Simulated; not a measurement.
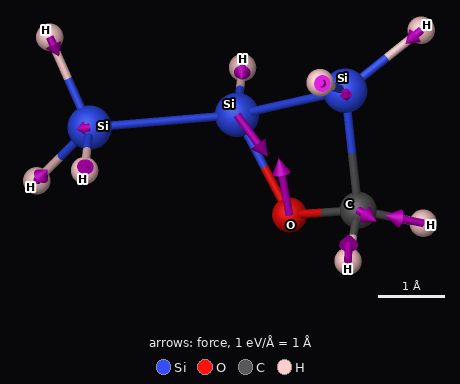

Starting geometry of CH$_{8}$OSi$_{3}$ with the computed forces as purple arrows. The picture is a ball-and-stick view, seen at a tilt.

The start comes from PBE-D4/def2-SVP.

Theory: RKS PBE0-D4/def2-TZVP. Set-up: force threshold 0.005 eV/Å; at most 150 steps.

**Is this structure relaxed? If not, where do the atoms go?**

It isn't relaxed: the largest force vector, on the O atom, is 0.92 eV/Å. The final displacements follow the starting forces only in part (cosine between the two patterns 0.41). After 9 geometry steps the energy has fallen by 6.17 kJ/mol. The largest force component goes from 0.72 to 0.0047 eV/Å. The largest move after the best rigid fit is that of an H atom, 0.077 Å. Largest moves by element: H 0.077 Å, O 0.064 Å, Si 0.053 Å, C 0.025 Å. Some distances before and after: O–Si 1.722 → 1.680 Å, C–Si 1.951 → 1.928 Å, Si–Si 2.346 → 2.326 Å, C–H 1.114 → 1.094 Å.

A run of the PBE0-D4/def2-TZVP relaxation behind this (13 atoms in its input) took 49 s on 4 threads of Arm Neoverse V1. Command: `dft run in.yaml --threads 4 --pin off --events-out ev --progress --plain --max-ram 10444MiB`. The host was shared with other jobs. The program was a development build.
